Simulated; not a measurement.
This input was run:

```
crystal:
  lattice:
    - [-1.8838011845, 1.8838011845, 1.8838011845]
    - [1.8838011845, -1.8838011845, 1.8838011845]
    - [1.8838011845, 1.8838011845, -1.8838011845]
  atoms:
    - { symbol: Hg, position: [0.0, 0.0, 0.0] }
basis:
  ecutwfc: 600
  ecutrho_ratio: 5
kpoints:
  mp_grid: { grid: [16, 16, 16] }
  band_path:
    path:
      - [[0.0, 0.0, 0.0], [0.5, -0.5, 0.5], [0.0, 0.0, 0.5], [0.0, 0.0, 0.0], [0.25, 0.25, 0.25], [0.5, -0.5, 0.5]]
      - [[0.25, 0.25, 0.25], [0.0, 0.0, 0.5]]
    npoints: 14
hamiltonian:
  xc: r2scan
scf:
  occupations: { method: gaussian, width: 0.05 }
output:
  forces: true
  stress: true
  eigenvalues: true
  populations: true
  dos: { projected: true, de: 0.02, nscf_kmesh: { grid: [24, 24, 24] } }
  bader: true
```

What does the calculation give for the electronic structure? The path is Γ–H–N–Γ–P–H|P–N.

A metal: 2 bands cross the Fermi level along this path. Bands cross the Fermi level on Γ–H, H–N, N–Γ, P–H and P–N, and not on Γ–P. The density of states at the Fermi level is about 0.18 per eV and cell (mean within 0.25 eV).

Spin-orbit coupling is left out, which matters for Hg.

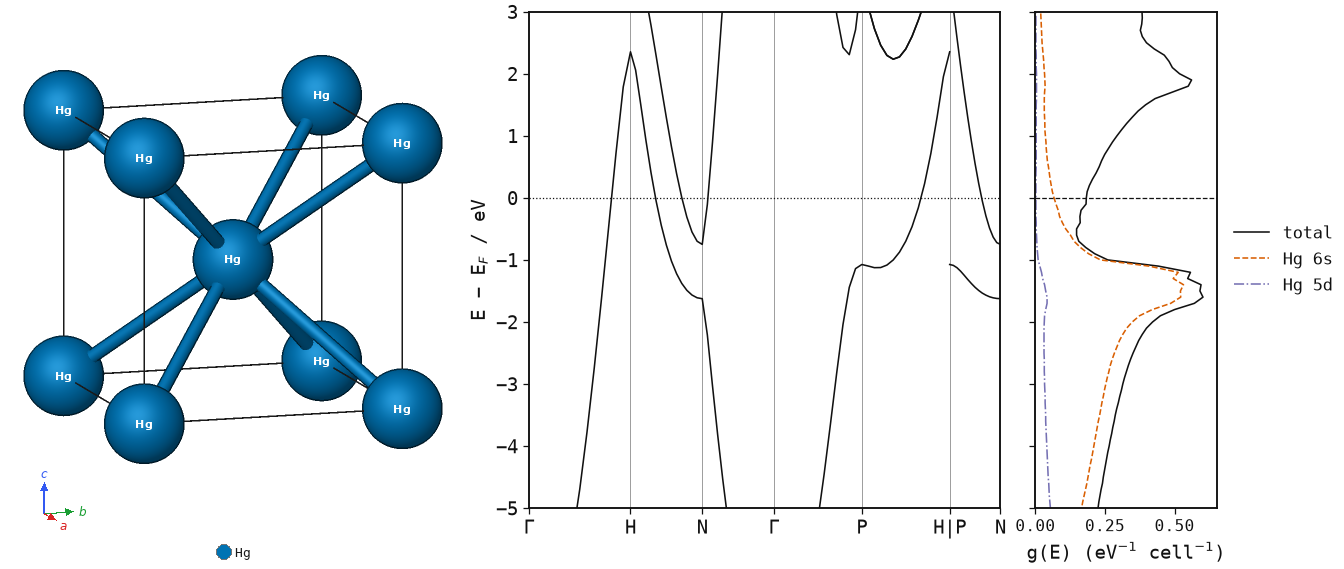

Band structure and density of states, beside the structure. Energies are counted from the Fermi level. The partial curves are projected on Löwdin-orthogonalised atomic shells; they sum to less than the total at higher energies, where shells without a projector contribute.

Timing: the r2SCAN single point behind this took 7.5 s of wall time on 2 threads (processor not recorded). The program was a development build.
